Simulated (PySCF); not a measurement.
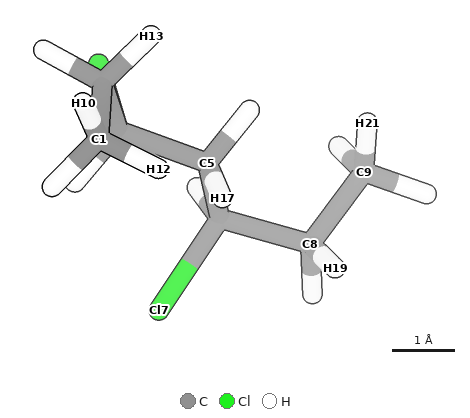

**Figure 1.** The structure as given in the input (stick view, seen at a tilt; atoms are numbered from 1 in the order of the input). Bond lengths as drawn: C–C 1.53 Å, C–Cl 1.79 Å and C–H 1.09 Å.

Run report: C7H14Cl2, NMR shielding calculation

C7H14Cl2, computed with GIAO KT2/def2-SVP NMR shielding, non-relativistic, gas phase (PySCF 2.14.0).

The geometry comes from this level: GFN1-xTB. Figures and captions count atoms from 1; the log counts them from 0 in places.

## The program's output
```
coarse grid: 19536 points
cycle   1  E = -1206.4974537168  dE =  4.860e-01  |g| = 5.565e-01  |ddm| = 4.816e+00
cycle   2  E = -1206.4435411824  dE =  5.391e-02  |g| = 7.249e-01  |ddm| = 1.608e+00
cycle   3  E = -1206.5863465933  dE = -1.428e-01  |g| = 7.886e-02  |ddm| = 8.456e-01
cycle   4  E = -1206.5878995595  dE = -1.553e-03  |g| = 1.934e-02  |ddm| = 1.636e-01
cycle   5  E = -1206.5880001933  dE = -1.006e-04  |g| = 4.211e-03  |ddm| = 4.020e-02
cycle   6  E = -1206.5880039927  dE = -3.799e-06  |g| = 1.773e-03  |ddm| = 7.486e-03
final grid: 177160 points
cycle   7  E = -1206.7258868668  dE = -5.902e-05  |g| = 2.528e-02  |ddm| = 9.644e-02
cycle   8  E = -1206.7255124566  dE =  3.744e-04  |g| = 4.434e-02  |ddm| = 9.035e-02
cycle   9  E = -1206.7260515383  dE = -5.391e-04  |g| = 3.867e-03  |ddm| = 6.271e-02
cycle  10  E = -1206.7260553392  dE = -3.801e-06  |g| = 8.059e-04  |ddm| = 5.871e-03
cycle  11  E = -1206.7260555077  dE = -1.685e-07  |g| = 1.392e-04  |ddm| = 1.069e-03
cycle  12  E = -1206.7260555127  dE = -4.952e-09  |g| = 2.601e-05  |ddm| = 2.189e-04
cycle  13  E = -1206.7260555129  dE = -1.978e-10  |g| = 5.968e-06  |ddm| = 5.508e-05
```

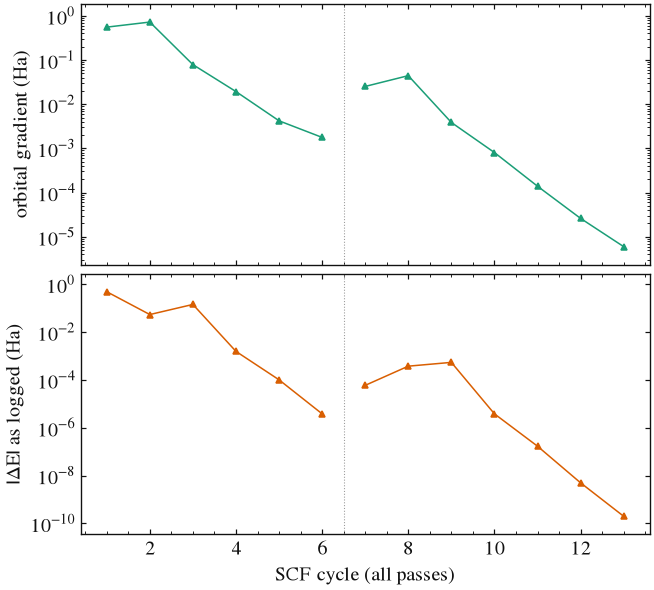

**Figure 2.** Convergence of the self-consistent field: orbital gradient and size of the energy change against the SCF cycle. The dotted line marks the change from a coarse to the final integration grid. The first 6 cycles use a coarse grid, the final grid takes over at cycle 7, and the field converges after 13 cycles in all.

```
converged SCF energy = -1206.7260555129

GIAO shielding tensors (ppm)
atom      isotropic    diamagn.    paramagn.     s11        s22        s33       span
  0 C      181.192     247.483     -66.292    170.684    179.142    193.749     23.065
  1 C      158.275     247.991     -89.716    138.586    156.542    179.696     41.110
  2 C      129.857     250.642    -120.785     97.259    129.571    162.742     65.483
  3 Cl     812.608    1149.951    -337.343    647.108    728.300   1062.416    415.309
  4 C      148.305     253.665    -105.360    134.935    149.103    160.878     25.943
  5 C      129.857     250.642    -120.785     97.261    129.571    162.740     65.479
  6 Cl     812.618    1149.954    -337.336    647.109    728.326   1062.420    415.311
  7 C      158.273     247.992     -89.719    138.583    156.544    179.693     41.110
  8 C      181.191     247.484     -66.294    170.674    179.140    193.758     23.084
  9 H       30.534      25.551       4.983     26.027     27.567     38.007     11.980
 10 H       30.826      29.872       0.954     26.801     29.310     36.367      9.566
 11 H       30.685      33.216      -2.530     25.546     31.183     35.327      9.782
 12 H       29.979      32.510      -2.531     26.396     29.860     33.682      7.286
 13 H       29.565      28.348       1.217     23.661     30.419     34.613     10.952
 14 H       27.260      34.164      -6.904     24.298     27.011     30.472      6.175
 15 H       29.817      37.179      -7.361     24.967     31.581     32.904      7.936
 16 H       29.816      37.179      -7.362     24.965     31.581     32.903      7.938
 17 H       27.260      34.165      -6.905     24.297     27.011     30.472      6.175
 18 H       29.979      32.513      -2.533     26.397     29.859     33.683      7.286
 19 H       29.565      28.351       1.213     23.660     30.421     34.613     10.953
 20 H       30.685      33.213      -2.528     25.547     31.181     35.328      9.782
 21 H       30.826      29.872       0.954     26.801     29.311     36.366      9.565
 22 H       30.533      25.551       4.983     26.027     27.567     38.006     11.979
```

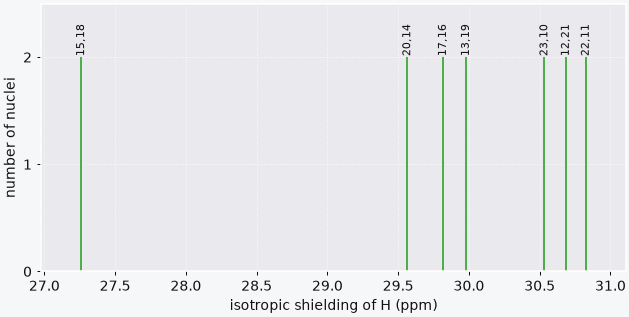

**Figure 3.** Isotropic shieldings of the hydrogen nuclei in this fixed geometry, labelled by atom number; shielding grows to the right, so chemical shift grows to the left. The least shielded is H15 (27.3 ppm), the most shielded H11 (30.8 ppm).

This output came from the following input.

## Input file
```
{"job": {"xc": "KT2", "basis": "def2-SVP", "kind": "nmr", "pop": false}, "charge": 0, "multiplicity": 1}
C     -3.004593    -0.601903     0.862582
C     -2.508463     0.385029    -0.194436
C     -1.212349    -0.079628    -0.855815
Cl    -0.922690     0.922544    -2.312648
C     -0.002406     0.032367     0.067889
C      1.256526    -0.570119    -0.550017
Cl     1.019302    -2.335876    -0.740835
C      2.504760    -0.334917     0.298413
C      2.968822     1.121132     0.253385
H     -3.966823    -0.268998     1.251617
H     -3.130986    -1.594391     0.428309
H     -2.304552    -0.673914     1.695236
H     -2.356347     1.371076     0.255153
H     -3.271689     0.488445    -0.970825
H     -1.319479    -1.112341    -1.203199
H      0.174957     1.087947     0.293319
H     -0.216809    -0.482525     1.008872
H      1.406624    -0.164515    -1.555793
H      2.305633    -0.633302     1.332275
H      3.304714    -0.975275    -0.083703
H      2.228393     1.785633     0.699211
H      3.141384     1.434779    -0.776881
H      3.901321     1.225738     0.807970
```

The first line tells a small driver script what to run in PySCF; the rest is the geometry in Å.

Command:
```bash
OMP_NUM_THREADS=1 python <driver script> task.json out
```

## Results in brief

- outcome: converged
- total energy: −1206.726056 hartree
- HOMO: −6.66 eV
- LUMO: 0.09 eV
- dipole moment: 2.02 D
- isotropic shielding, C: 129.9 to 181.2 ppm
- isotropic shielding, Cl: 812.6 ppm
- isotropic shielding, H: 27.3 to 30.8 ppm
- hardware: 1 CPU thread, shared host
- wall time: 54 s
- peak memory: 1 GiB

Hardware: one thread of Arm Neoverse V1. The machine was shared with other jobs.
